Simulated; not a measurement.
# Phonons of CaZnIn in the AlB2 type

The plan: relax CaZnIn in the AlB2 type, check its phonons, and, if the lattice is stable, compute its Eliashberg function and ρ(T).

Program: an electronic-structure code. Level of theory: DFT LDA, scalar-relativistic, plane waves, PAW; PAW set soft_1. Results are calculated unless marked as measured.

The structure was built from a prototype and need not be the compound's stable phase.

**1. Set-up**

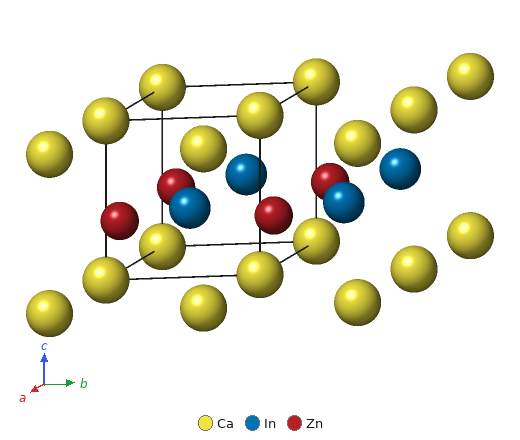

The starting structure, seen slightly off an axis (calcium yellow, indium blue, zinc red). 2×2×1 cells are drawn. Some periodic images of atoms are drawn too.

Structure file:

```cif
data_structure
_symmetry_space_group_name_H-M 'P 1'
_symmetry_Int_Tables_number 1
_cell_length_a 4.5323
_cell_length_b 4.5323
_cell_length_c 4.7589
_cell_angle_alpha 90.000
_cell_angle_beta 90.000
_cell_angle_gamma 120.000
_cell_volume 84.66
loop_
_atom_site_label
_atom_site_type_symbol
_atom_site_fract_x
_atom_site_fract_y
_atom_site_fract_z
_atom_site_occupancy
Ca1 Ca 0.00000 0.00000 0.00000 1
In2 In 0.33333 0.66667 0.50000 1
Zn3 Zn 0.66667 0.33333 0.50000 1
```

**2. Relaxing cell and atoms**

Lattice constant and positions set the bands and the force constants, so the cell is relaxed first.

The input, input.yaml:

```yaml
crystal:
  lattice:
    - [4.53233, 0.0, 0.0]
    - [-2.26617, 3.92511, 0.0]
    - [0.0, 0.0, 4.75895]
  atoms:
    - { symbol: Ca, position: [0.0, 0.0, 0.0] }
    - { symbol: In, position: [0.33333333, 0.66666667, 0.5] }
    - { symbol: Zn, position: [0.66666667, 0.33333333, 0.5] }
kpoints:
  mp_grid: { grid: [9, 9, 6] }
hamiltonian:
  xc: lda
  pseudopotentials: { kind: paw, paw: { folder: soft_1 }, xc_functional: pbe }
scf:
  occupations: { method: gaussian, width: 0.1 }
output:
  forces: true
  stress: true
  eigenvalues: true
relax:
  adjacent_minimum: "off"
  f_tol: 0.005
  max_steps: 80
  cell: { stress_tol: 0.05 }
```

Launch:

```bash
dft run input.yaml --threads 4 --pin off --max-ram 12288MiB --backend cpu --events-out ev --progress --plain --runs-dir out
```

Numbers of over 12 decimals in the logs are rounded to 6 here.

Output:

```text
Engine: dft, aarch64-unknown-linux-gnu
Pseudopotentials: kind: paw
Pseudopotential: Ca, paw, valence charge 10, recommended cutoff 420 eV (normal), soft_1/Ca.paw
Pseudopotential: In, paw, valence charge 13, recommended cutoff 420 eV (normal), soft_1/In.paw
Pseudopotential: Zn, paw, valence charge 12, recommended cutoff 420 eV (normal), soft_1/Zn.paw
Functional definition: SPW92
  exchange = slater_x
  correlation = pw_c
Crystal: 3 atoms, lattice volume = 84.661 Å³
Basis set: ecut = 420 eV, 1641 PW (Γ)
Bands: 22, of which v1, the nominal top of the filled ones, is band 18 counted from 1 (17 counted from 0)
Symmetry: 12 space group operations
Space group: P-6m2 (ITA 187), of the structure as read, at distance tolerance 4.4e-5 Å
k-points: 48 of 486 (time reversal used)
Non-local potential: Ca, projectors of the file, l = 0: 3, l = 1: 2, l = 2: 2
Non-local potential: In, projectors of the file, l = 0: 2, l = 1: 2, l = 2: 2, l = 3: 1
Non-local potential: Zn, projectors of the file, l = 0: 2, l = 1: 2, l = 2: 3, l = 3: 1
PAW form: soft (Blöchl's): semilocal exchange-correlation on the pseudo side does not see the compensation charge
PAW frozen core: Ca, regenerated for the run's functional, and the local potential with it (the file was generated under x = pbe(κ = 0.804, μ = 0.219515), c = pbe(β = 0.066725))
PAW frozen core: In, regenerated for the run's functional, and the local potential with it (the file was generated under x = pbe(κ = 0.804, μ = 0.219515), c = pbe(β = 0.066725))
PAW frozen core: Zn, regenerated for the run's functional, and the local potential with it (the file was generated under x = pbe(κ = 0.804, μ = 0.219515), c = pbe(β = 0.066725))
PAW one-centre angular grid: Ca, 110 points (default); XC on 64 Gauss nodes
PAW one-centre angular grid: In, 590 points (default); XC on 64 Gauss nodes
PAW one-centre angular grid: Zn, 590 points (default); XC on 64 Gauss nodes
Initial density: superposition of atomic densities (chi_scale 0.1, normalization cell, long waves kept (reshape's long-wave potential 0.00 eV rms))
Initial wavefunctions: pseudopotential atomic-orbital guess
Functional: x = slater, c = lda
SCF iter   1: F=—  HF=-10477.673303 eV  |F-HF|=—  |Δ(HF+E_count)|=         —  Δρ=5.34e-2  dr2=3.09e0  ethr=3.10e-3  ⟨swp⟩=7.3  Hψ=5786  notcnv=0
preconditioner: auto → Kerker (q_TF=auto, 2.355 Å⁻¹)  [metal: Δε(μ)=0.036 eV  Ē_g=8.872 eV  σ=0.100 eV  W_gap=0.20  n_scr=20 (ndim 8)  ℏωp=21.0 eV  f_vac=0.000  D(μ)=2.87/eV (n_scr^D=20)]
SCF iter   2: F=—  HF=-10476.929810 eV  |F-HF|=—  |Δ(HF+E_count)|=   7.43e-1  Δρ=2.16e-2  dr2=3.71e-1  ethr=3.10e-3  ⟨swp⟩=3.0  Hψ=2401  notcnv=0  defer=9
SCF iter   3: F=—  HF=-10476.810737 eV  |F-HF|=—  |Δ(HF+E_count)|=   1.19e-1  Δρ=1.18e-2  dr2=1.76e-1  ethr=1.06e-3  ⟨swp⟩=2.1  Hψ=2055  notcnv=0  defer=12
SCF iter   4: F=—  HF=-10476.768977 eV  |F-HF|=—  |Δ(HF+E_count)|=   4.18e-2  Δρ=5.30e-3  dr2=1.75e-2  ethr=5.03e-4  ⟨swp⟩=2.6  Hψ=1758  notcnv=0  defer=10
SCF iter   5: F=—  HF=-10476.769552 eV  |F-HF|=—  |Δ(HF+E_count)|=   5.75e-4  Δρ=2.44e-3  dr2=4.09e-3  ethr=4.99e-5  ⟨swp⟩=2.0  Hψ=1897  notcnv=0  defer=11
SCF iter   6: F=—  HF=-10476.768485 eV  |F-HF|=—  |Δ(HF+E_count)|=   1.07e-3  Δρ=6.08e-4  dr2=2.82e-4  ethr=1.17e-5  ⟨swp⟩=2.0  Hψ=1435  notcnv=0  defer=9
SCF iter   7: F=—  HF=-10476.768475 eV  |F-HF|=—  |Δ(HF+E_count)|=   1.03e-5  Δρ=1.52e-4  dr2=3.81e-5  ethr=8.07e-7  ⟨swp⟩=2.0  Hψ=1437  notcnv=0  defer=9
SCF iter   8: F=—  HF=-10476.768468 eV  |F-HF|=—  |Δ(HF+E_count)|=   6.53e-6  Δρ=5.23e-5  dr2=3.41e-6  ethr=1.09e-7  ⟨swp⟩=2.0  Hψ=1141  notcnv=0  defer=9
SCF iter   9: F=—  HF=-10476.768468 eV  |F-HF|=—  |Δ(HF+E_count)|=   5.00e-7  Δρ=1.10e-5  dr2=1.68e-7  ethr=9.76e-9  ⟨swp⟩=3.0  Hψ=1775  notcnv=0  defer=9
SCF iter  10: F=-10476.768468 eV  HF=-10476.768468 eV  |F-HF|=5.24e-9  |Δ(HF+E_count)|=   4.06e-8  Δρ=4.14e-6  dr2=2.27e-8  ethr=2.86e-10  ⟨swp⟩=6.8  Hψ=5227  notcnv=0
SCF 1 converged in 10 iterations: F = -10476.768468 eV  dr2 = 2.27e-8
  greatest PAW one-centre occupation: 0.996 electrons in one spin orbital (limit 2), on the Ca atom at site 0 (counted from 0), in its partial waves of l = 0
relax step   1: F+E_penalty+E_count = -10476.76846758 eV  Δ(F+E_penalty+E_count) = +0.000e0 eV  max|allowed force component| = 1.604e-16 eV/Å  Δτ_max = 0.0000 Å  P = -4.801 GPa  Ω = 84.661 Å³  (10 SCF iters, dr2 threshold 1.00e-7 eV, accepted)
Crystal: 3 atoms, lattice volume = 78.205 Å³
Basis set: ecut = 420 eV, 1509 PW (Γ)
Initial density: handed on by an earlier stage of this run
Initial wavefunctions: those handed on with the density
iter 1 solved again at ethr=9.15e-5 eV; its pass at ethr=3.10e-3 eV (dr2=3.20e-2 eV) is discarded
SCF iter   1: F=—  HF=-10476.989502 eV  |F-HF|=—  |Δ(HF+E_count)|=         —  Δρ=5.21e-3  dr2=3.36e-2  ethr=9.15e-5  ⟨swp⟩=1.8  Hψ=6683  notcnv=0
preconditioner: auto → Kerker (q_TF=auto, 2.386 Å⁻¹)  [metal: Δε(μ)=0.028 eV  Ē_g=13.508 eV  σ=0.100 eV  W_gap=0.15  n_scr=20 (ndim 8)  ℏωp=24.1 eV  f_vac=0.000  D(μ)=1.21/eV (n_scr^D=8)]
SCF iter   2: F=—  HF=-10476.981716 eV  |F-HF|=—  |Δ(HF+E_count)|=   7.79e-3  Δρ=2.35e-3  dr2=8.48e-3  ethr=9.15e-5  ⟨swp⟩=2.0  Hψ=1630  notcnv=0
SCF iter   3: F=—  HF=-10476.979381 eV  |F-HF|=—  |Δ(HF+E_count)|=   2.33e-3  Δρ=1.54e-3  dr2=3.83e-3  ethr=2.42e-5  ⟨swp⟩=2.0  Hψ=1567  notcnv=0  defer=1
SCF iter   4: F=—  HF=-10476.978150 eV  |F-HF|=—  |Δ(HF+E_count)|=   1.23e-3  Δρ=7.23e-4  dr2=3.08e-4  ethr=1.10e-5  ⟨swp⟩=2.0  Hψ=1474  notcnv=0  defer=2
SCF iter   5: F=—  HF=-10476.978087 eV  |F-HF|=—  |Δ(HF+E_count)|=   6.35e-5  Δρ=1.77e-4  dr2=2.44e-5  ethr=8.79e-7  ⟨swp⟩=2.2  Hψ=1586  notcnv=0  defer=2
SCF iter   6: F=—  HF=-10476.978086 eV  |F-HF|=—  |Δ(HF+E_count)|=   1.32e-6  Δρ=7.83e-5  dr2=2.93e-6  ethr=6.97e-8  ⟨swp⟩=2.0  Hψ=1377  notcnv=0  defer=2
SCF iter   7: F=—  HF=-10476.978087 eV  |F-HF|=—  |Δ(HF+E_count)|=   1.06e-6  Δρ=2.55e-5  dr2=5.46e-7  ethr=8.37e-9  ⟨swp⟩=2.1  Hψ=1473  notcnv=0  defer=2
SCF iter   8: F=-10476.978087 eV  HF=-10476.978087 eV  |F-HF|=4.72e-9  |Δ(HF+E_count)|=   1.18e-7  Δρ=7.06e-6  dr2=4.33e-8  ethr=8.57e-10  ⟨swp⟩=6.8  Hψ=4767  notcnv=0
SCF 2 converged in 8 iterations: F = -10476.978087 eV  dr2 = 4.33e-8
relax step   2: F+E_penalty+E_count = -10476.97808655 eV  Δ(F+E_penalty+E_count) = -2.096e-1 eV  max|allowed force component| = 6.091e-17 eV/Å  Δτ_max = 0.0000 Å  P = -2.834 GPa  Ω = 78.205 Å³  energy of the carried Pulay correction = +6.619e-4 eV  (8 SCF iters, dr2 threshold 3.00e-7 eV, accepted)
Crystal: 3 atoms, lattice volume = 73.594 Å³
Basis set: ecut = 420 eV, 1461 PW (Γ)
[...]
SCF iter   4: F=—  HF=-10477.112118 eV  |F-HF|=—  |Δ(HF+E_count)|=   8.55e-4  Δρ=6.38e-4  dr2=2.05e-4  ethr=7.31e-6  ⟨swp⟩=2.0  Hψ=1462  notcnv=0
SCF iter   5: F=—  HF=-10477.112083 eV  |F-HF|=—  |Δ(HF+E_count)|=   3.48e-5  Δρ=1.56e-4  dr2=1.65e-5  ethr=5.86e-7  ⟨swp⟩=2.2  Hψ=2169  notcnv=0
SCF iter   6: F=—  HF=-10477.112080 eV  |F-HF|=—  |Δ(HF+E_count)|=   3.55e-6  Δρ=6.55e-5  dr2=2.03e-6  ethr=4.71e-8  ⟨swp⟩=2.0  Hψ=1352  notcnv=0
SCF iter   7: F=-10477.112080 eV  HF=-10477.112080 eV  |F-HF|=1.34e-7  |Δ(HF+E_count)|=   6.04e-7  Δρ=1.78e-5  dr2=2.70e-7  ethr=8.57e-10  ⟨swp⟩=6.4  Hψ=5983  notcnv=0
SCF 3 converged in 7 iterations: F = -10477.112080 eV  dr2 = 2.70e-7
relax step   3: F+E_penalty+E_count = -10477.11208010 eV  Δ(F+E_penalty+E_count) = -1.340e-1 eV  max|allowed force component| = 2.352e-17 eV/Å  Δτ_max = 0.0000 Å  P = -1.180 GPa  Ω = 73.594 Å³  energy of the carried Pulay correction = +1.162e-3 eV  (7 SCF iters, dr2 threshold 3.00e-7 eV, accepted)
[...]
relax step   4: F+E_penalty+E_count = -10477.21378660 eV  Δ(F+E_penalty+E_count) = -1.017e-1 eV  max|allowed force component| = 9.849e-17 eV/Å  Δτ_max = 0.0000 Å  P = -0.068 GPa  Ω = 70.249 Å³  energy of the carried Pulay correction = +1.539e-3 eV  (7 SCF iters, dr2 threshold 3.00e-7 eV, accepted)
[...]
relax step   5: F+E_penalty+E_count = -10477.31265593 eV  Δ(F+E_penalty+E_count) = -9.887e-2 eV  max|allowed force component| = 3.893e-17 eV/Å  Δτ_max = 0.0000 Å  P = +0.230 GPa  Ω = 67.940 Å³  energy of the carried Pulay correction = +1.803e-3 eV  (7 SCF iters, dr2 threshold 3.00e-7 eV, accepted)
[...]
relax step   6: F+E_penalty+E_count = -10477.40992655 eV  Δ(F+E_penalty+E_count) = -9.727e-2 eV  max|allowed force component| = 1.349e-16 eV/Å  Δτ_max = 0.0000 Å  P = +0.515 GPa  Ω = 65.633 Å³  energy of the carried Pulay correction = +2.075e-3 eV  (7 SCF iters, dr2 threshold 3.00e-7 eV, accepted)
[...]
relax step   7: F+E_penalty+E_count = -10477.39678347 eV  Δ(F+E_penalty+E_count) = +1.314e-2 eV  max|allowed force component| = 3.778e-17 eV/Å  Δτ_max = 0.0000 Å  P = +0.903 GPa  Ω = 63.621 Å³  energy of the carried Pulay correction = +2.316e-3 eV  (8 SCF iters, dr2 threshold 3.00e-7 eV, rejected (line search))
[...]
relax step   8: F+E_penalty+E_count = -10477.42665836 eV  Δ(F+E_penalty+E_count) = -1.673e-2 eV  max|allowed force component| = 7.517e-17 eV/Å  Δτ_max = 0.0000 Å  P = +0.068 GPa  Ω = 65.250 Å³  energy of the carried Pulay correction = +2.114e-3 eV  (10 SCF iters, accepted)
[...]
relax step   9: F+E_penalty+E_count = -10477.42698874 eV  Δ(F+E_penalty+E_count) = -3.304e-4 eV  max|allowed force component| = 1.357e-16 eV/Å  Δτ_max = 0.0000 Å  P = +0.002 GPa  Ω = 65.433 Å³  energy of the carried Pulay correction = +2.092e-3 eV  (5 SCF iters, dr2 threshold 3.00e-7 eV, accepted)
Initial wavefunctions: pseudopotential atomic-orbital guess (no wavefunctions were taken with the density)
iter 1 solved again at ethr=1.39e-7 eV; its pass at ethr=3.10e-3 eV (dr2=4.85e-5 eV) is discarded
SCF iter   1: F=—  HF=-10477.425905 eV  |F-HF|=—  |Δ(HF+E_count)|=         —  Δρ=2.27e-4  dr2=2.15e-6  ethr=1.39e-7  ⟨swp⟩=3.0  Hψ=8519  notcnv=0
preconditioner: auto → Kerker (q_TF=auto, 2.458 Å⁻¹)  [metal: Δε(μ)=0.078 eV  Ē_g=13.876 eV  σ=0.100 eV  W_gap=0.37  n_scr=20 (ndim 8)  ℏωp=26.4 eV  f_vac=0.000  D(μ)=0.71/eV (n_scr^D=0)]
SCF iter   2: F=—  HF=-10477.425918 eV  |F-HF|=—  |Δ(HF+E_count)|=   1.33e-5  Δρ=1.36e-4  dr2=2.18e-6  ethr=6.14e-9  ⟨swp⟩=2.0  Hψ=1355  notcnv=0
SCF iter   3: F=—  HF=-10477.425922 eV  |F-HF|=—  |Δ(HF+E_count)|=   3.67e-6  Δρ=3.73e-5  dr2=6.28e-8  ethr=6.14e-9  ⟨swp⟩=2.0  Hψ=1318  notcnv=0
SCF iter   4: F=—  HF=-10477.425922 eV  |F-HF|=—  |Δ(HF+E_count)|=   2.24e-7  Δρ=5.38e-6  dr2=3.76e-9  ethr=1.80e-10  ⟨swp⟩=2.0  Hψ=1894  notcnv=0
SCF iter   5: F=—  HF=-10477.425922 eV  |F-HF|=—  |Δ(HF+E_count)|=   1.99e-8  Δρ=2.48e-6  dr2=1.49e-9  ethr=1.07e-11  ⟨swp⟩=2.0  Hψ=1462  notcnv=0
SCF iter   6: F=—  HF=-10477.425922 eV  |F-HF|=—  |Δ(HF+E_count)|=  3.57e-10  Δρ=2.43e-7  dr2=4.23e-11  ethr=4.25e-12  ⟨swp⟩=2.0  Hψ=1351  notcnv=0
SCF iter   7: F=-10477.425922 eV  HF=-10477.425922 eV  |F-HF|=5.46e-12  |Δ(HF+E_count)|=  1.09e-11  Δρ=8.60e-8  dr2=7.28e-12  ethr=1.00e-12  ⟨swp⟩=5.5  Hψ=4441  notcnv=0
SCF 10 converged in 7 iterations: F = -10477.425922 eV  dr2 = 7.28e-12
relax step  10: F+E_penalty+E_count = -10477.42592230 eV  Δ(F+E_penalty+E_count) = +1.066e-3 eV  max|allowed force component| = 6.033e-17 eV/Å  Δτ_max = 0.0000 Å  P = -0.004 GPa  Ω = 65.433 Å³  stress off target by 3.03e-2 GPa  SCF on the basis re-selected at this cell (its energy is not comparable with the rows above)  (7 SCF iters)
basis re-selected at this cell: Δ(F+E_penalty+E_count) = +1.066e-3 eV, ΔP = -0.006 GPa vs the last step (what re-selecting the basis moved, of the pressure what is left beyond the Pulay correction that the steps carried, after the strain that the cell walked since its last selection, with what the two solves' SCF thresholds leave and, on support functions, any second-order correction that the steps lacked; it is no measure of the basis error at this ecutwfc). The dense FFT grid was sized anew with the basis: this SCF ran on 32×32×24 points, the steps before it on 32×32×32, so part of this shift can come from that change (see relax.cell in the input reference). [rest of the remark cut]
SCF converged after 7 iterations
Free energy (F): -10477.425922 eV
Harris-Foulkes:  -10477.425922 eV  (|F-HF|=5.46e-12)
Internal energy: -10477.422359 eV  (E = F + TS)
E sigma→0 (E₀):  -10477.424141 eV
Entropy (-TS):   -0.003563 eV (-1.188 meV/atom)
Fermi energy:    9.679022 eV
--- Per-component energies (eV) ---
  E_band       = -109.229794
  E_kinetic    = 625.413010
  E_local      = -3629.258665  (includes V_loc(G=0)·N_el)
  E_nonlocal   = 1240.460571
  E_hartree    = 1363.262169
  E_xc         = -348.627948
  E_vxc        = -303.420904  (∫ρ·V_xc dr)
  E_paw        = -6713.817074  (= ΣΔE_a)
  E_vpaw       = -768.947950  (= ΣTr[D̂ρ^β])
  E_aug_tail   = -0.000173  (compensation charges beyond the density's cutoff)
  E_ewald      = -3016.979094
  E_core_change = 2.124844  (= ΣΔE_core)
  E_smearing   = -0.003563  (= −TS)
  E_closure    = 0.000000  (closes the sum)
  Σ components = -10477.425922   (vs F -10477.425922, Δ=0.00e0)
--- Forces (eV/Å), atoms counted from 1 ---
  atom   1  Ca     0.00000000    -0.00000000     0.00000000
  atom   2  In     0.00000000    -0.00000000     0.00000000
  atom   3  Zn     0.00000000     0.00000000     0.00000000
  max |Σ_I F_I| component: 4.11e-17 eV/Å
--- Stress (GPa, compression-positive) ---
        0.008568      -0.000000       0.000000
        0.000000       0.008568       0.000000
        0.000000       0.000000      -0.030278
  P = ⅓ Tr σ = -0.0044 GPa (-0.044 kbar)
--- Band table (eV; the first three rows and the last of 48) ---
  k-point 0: bands = [... 14 lower, 2.5217, 9.1789, 9.1789, 10.5158, 10.9795, 13.1939, 13.1939, 13.3940]
  k-point 1: bands = [... 14 lower, 2.5134, 9.5375, 9.5375, 10.1892, 10.8219, 12.2745, 12.2745, 12.6447]
  k-point 2: bands = [... 14 lower, 2.9906, 7.7083, 10.5415, 10.5415, 11.4770, 11.4770, 11.7227, 13.8942]
  k-point 47: bands = [... 14 lower, 5.1797, 5.8507, 8.4090, 8.4915, 9.2308, 12.5622, 13.8718, 13.9127]
--- Relaxed structure (9 steps of the walk, 8 accepted, 1 SCFs on fresh bases) ---
  F+E_penalty+E_count = -10477.42592230 eV   max|allowed force component| = 6.033e-17 eV/Å   (the final SCF, on the basis selected at the relaxed cell)
  cell:  # Å, volume = 65.4334 Å³
    - [4.634858, 2.9520551990138565e-6, 0.0]
    - [-2.317432, 4.013904, 0.0]
    - [0.0, 0.0, 3.517193]
  atoms:
    - { symbol: Ca, position: [0, 0, 0.0] }
    - { symbol: In, position: [0.333333, 0.666667, 0.500000] }
    - { symbol: Zn, position: [0.666667, 0.333333, 0.500000] }
```

Wall time 28 s (4 threads of Arm Neoverse V2, shared host); peak memory 0.48 GiB; 1.8 min of CPU time.

The steps of the relaxation:

```tsv
step	energy less that of the first step (eV)	largest force component (eV/Å)	pressure (GPa)	volume (Å³)
1	0.0000	0.0000	-4.80	84.66
2	-0.2096	0.0000	-2.83	78.21
3	-0.3436	0.0000	-1.18	73.59
4	-0.4453	0.0000	-0.07	70.25
5	-0.5442	0.0000	0.23	67.94
6	-0.6415	0.0000	0.51	65.63
7	-0.6283	0.0000	0.90	63.62
8	-0.6582	0.0000	0.07	65.25
9	-0.6585	0.0000	0.00	65.43
10*	-0.6575	0.0000	0.00	65.43
```

Relaxation steps marked * repeat the geometry before them on a plane-wave basis chosen anew for their cell, so energy and pressure can jump there. Relaxation step 7 was tried and not accepted.

The run keeps the 12 symmetry operations that it works with, so distortions that break them were not tested.

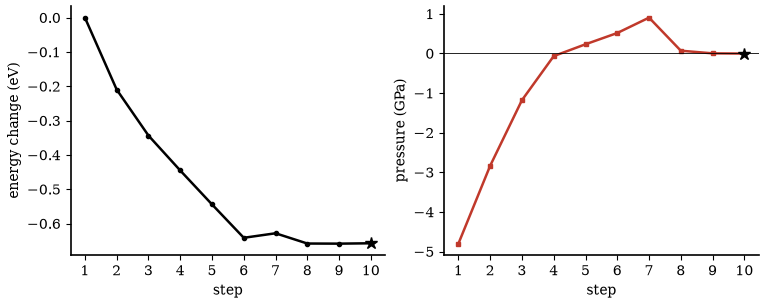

Energy and pressure along the relaxation. Stars mark steps on a basis chosen anew.

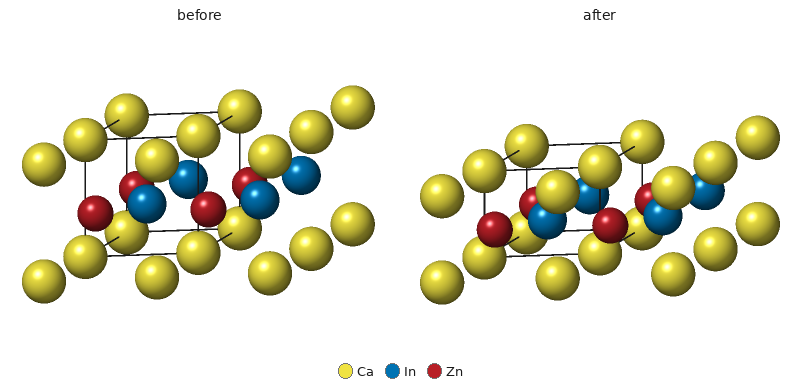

Before and after, at one scale.

```tsv
cell as run	before	after	change
a (Å)	4.532	4.635	+2.3 %
b (Å)	4.532	4.635	+2.3 %
c (Å)	4.759	3.517	-26.1 %
volume (Å³/atom)	28.22	21.81	-22.7 %
```

The relaxed structure:

```xyz
3
Lattice="4.6349 0.0000 0.0000 -2.3174 4.0139 0.0000 0.0000 0.0000 3.5172" Properties=species:S:1:pos:R:3 pbc="T T T"
Ca    0.0000    0.0000    0.0000
In    0.0000    2.6759    1.7586
Zn    2.3174    1.3380    1.7586
```

This step gave:

* pressure: -0.004381 GPa
* volume per atom: 21.81 Å³/atom
* metallic on mesh: yes
* gap on the k-mesh: 0 eV

The largest force is now zero by symmetry and the largest stress component 0.030 GPa.

**3. Relaxation**

The cell moved far, so the relaxation is started again from the new cell to confirm it.

input.yaml, the sections that differ from step 2:

```yaml
crystal:
  lattice:
    - [4.6348582759, 2.9521e-06, 0.0]
    - [-2.3174316945, 4.0139035338, 0.0]
    - [0.0, 0.0, 3.5171933779]
  atoms:
    - { symbol: Ca, position: [0.0, 0.0, 0.0] }
    - { symbol: In, position: [0.3333333333, 0.6666666667, 0.5] }
    - { symbol: Zn, position: [0.6666666667, 0.3333333333, 0.5] }
kpoints:
  mp_grid: { grid: [9, 9, 8] }
# hamiltonian, scf, output, relax: as in step 2
```

Output:

```text
[the first part of the log is left out]
  E_paw        = -6713.763864  (= ΣΔE_a)
  E_vpaw       = -768.867060  (= ΣTr[D̂ρ^β])
  E_aug_tail   = -0.000172  (compensation charges beyond the density's cutoff)
  E_ewald      = -3008.788032
  E_core_change = 2.124844  (= ΣΔE_core)
  E_smearing   = -0.007358  (= −TS)
  E_closure    = 0.000000  (closes the sum)
  Σ components = -10477.372326   (vs F -10477.372326, Δ=0.00e0)
[...]
--- Stress (GPa, compression-positive) ---
        0.018710      -0.000000       0.000000
       -0.000000       0.018710       0.000000
        0.000000       0.000000       0.004015
  P = ⅓ Tr σ = 0.0138 GPa (0.138 kbar)
--- Band table (eV; the first three rows and the last of 60) ---
[...]
--- Relaxed structure (3 steps of the walk, 3 accepted, 1 SCFs on fresh bases) ---
[...]
cell:  # Å, volume = 65.7928 Å³
    - [4.625566, 2.9461565330906643e-6, 0.0]
    - [-2.312786, 4.005856, 0.0]
    - [0.0, 0.0, 3.550734]
  atoms:
    - { symbol: Ca, position: [0, 0, 0.0] }
    - { symbol: In, position: [0.333333, 0.666667, 0.5] }
    - { symbol: Zn, position: [0.666667, 0.333333, 0.5] }
```

Run time: 9.9 s. Hardware: 4 threads; peak memory 0.45 GiB; 38 s of CPU time.

The steps of the relaxation:

```tsv
step	energy less that of the first step (eV)	largest force component (eV/Å)	pressure (GPa)	volume (Å³)
1	0.0000	0.0000	0.13	65.43
2	-0.0010	0.0000	-0.02	65.79
3	-0.0010	0.0000	0.01	65.79
4	-0.0011	0.0000	0.01	65.79
```

The log counts 1 steps on a newly chosen plane-wave basis, not all of them marked here; energy and pressure can jump at such steps.

```tsv
conventional cell, symmetrised	before	after	change
a (Å)	4.635	4.626	-0.2 %
b (Å)	4.635	4.626	-0.2 %
c (Å)	3.517	3.551	+1.0 %
volume (Å³/atom)	21.81	21.93	+0.5 %
```

The relaxed structure:

```xyz
3
Lattice="4.6256 0.0000 0.0000 -2.3128 4.0059 0.0000 0.0000 0.0000 3.5507" Properties=species:S:1:pos:R:3 pbc="T T T"
Ca    0.0000    0.0000    0.0000
In    0.0000    2.6706    1.7754
Zn    2.3128    1.3353    1.7754
```

Numbers from this step:

```
pressure        : 0.01381 GPa
volume per atom : 21.93 Å³/atom
```

The largest force is now zero by symmetry and the largest stress component 0.019 GPa.

(Continued in part 2 of 2.)

[Logs are printed without paths, hosts, clocks, repeated set-up lines and the standing remarks that a program may print on its own settings, such as how far it seeks lower states.]

[Hosts, paths, dates, database ids (printed as entryN), source tags and the programs' standing remarks are cut or masked in the printed files.]
